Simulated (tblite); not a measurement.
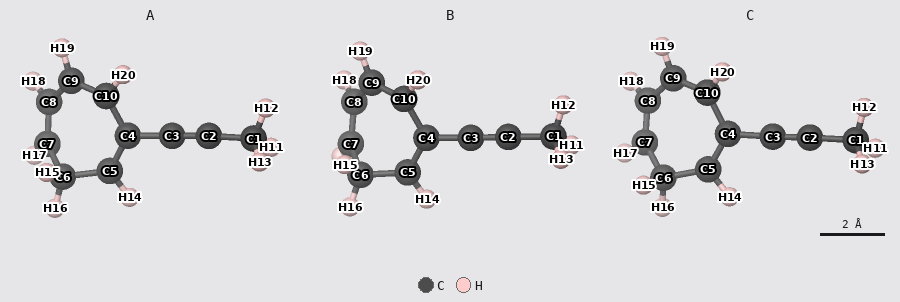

3 geometries from one relaxation of C10H10, in shuffled order. A ball-and-stick model, seen at a tilt.

Theory: GFN2-xTB geometry optimisation, gas phase (tblite 0.8.0). 

### Order the frames from highest to lowest energy.

C, A, B. They are steps 0, 25, 78, at +9.12 kcal/mol, +1.63 kcal/mol relative to the last. The energy falls by 9.12 kcal/mol in 78 geometry steps. The largest move after the best rigid fit is that of H15, 0.67 Å. By element the largest moves are H 0.67 Å, C 0.29 Å. Near-neighbour distances that change, for instance: C1–C2 1.482 → 1.446 Å, C8–C9 1.472 → 1.437 Å, C3–C4 1.447 → 1.420 Å, C1–H11 1.112 → 1.090 Å. Among the angles between lasting bonds that change: C4–C5–C6 131.8° → 121.1°, C5–C6–C7 112.8° → 104.0°, C4–C5–H14 112.8° → 120.1°. Groups turn about C5–C6 by about 35°, C6–C7 by about 35°. The run took 1.1 s on 1 thread of AMD EPYC 7R43 64-Core Processor, with other jobs on the host.
